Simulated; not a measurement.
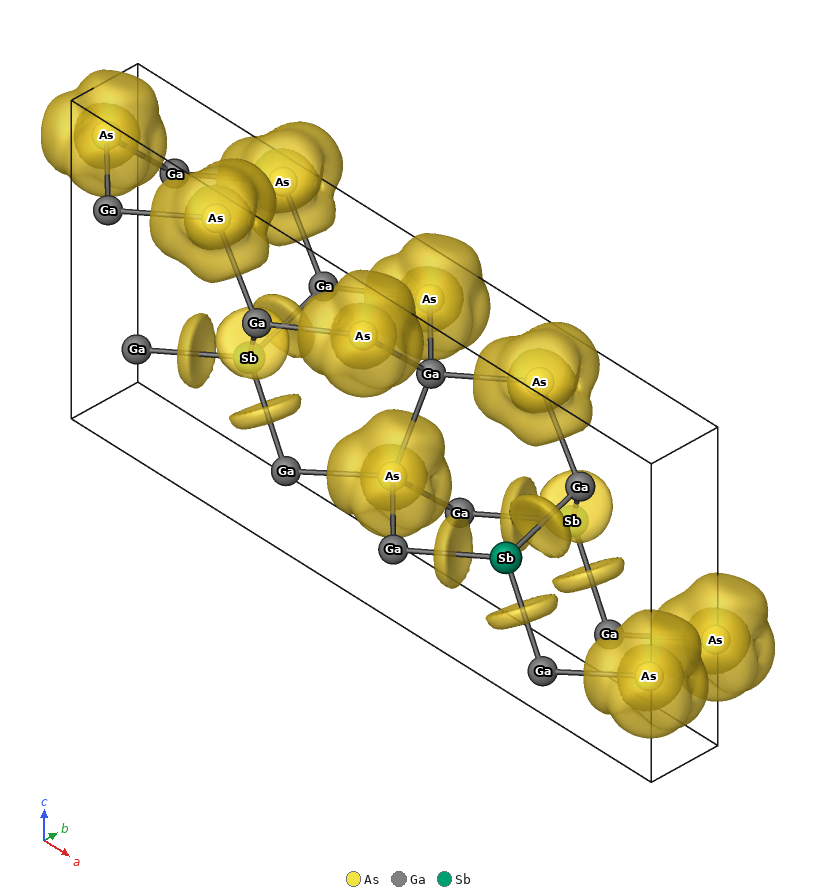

Figure. Ga₄SbAs₃. Isosurface of the electron localisation function at 0.6 (yellow), seen slightly off an axis. Core shells and regions of very low density are left out. Sticks mark near contacts.

Space group Cm; started from the ordered alloy on wurtzite lattice prototype, which need not be the ambient phase.

Theory: DFT, PBE, plane waves, PAW.

> What do the ELF domains correspond to?

The ELF exceeds this value in eight regions between bonded Ga–Sb atoms (shared pairs) and six regions on As in which the atom's valence shell and bonds are merged, counted in one cell of 16 atoms. Any copies at cell faces, edges or corners count once.

Values along some short contacts:
Ga–As (2.48 Å): the ELF peaks at about 0.80 between the atoms (a shared electron pair). Ga–Sb (2.61 Å): the ELF peaks at about 0.70 between the atoms.

The PBE relaxation behind this (8 atoms in its input) took 2.5 min on 2 threads of AMD EPYC 7R13 (Zen 3), with a peak memory of 1 GiB. The host was shared, and the program was a development build.
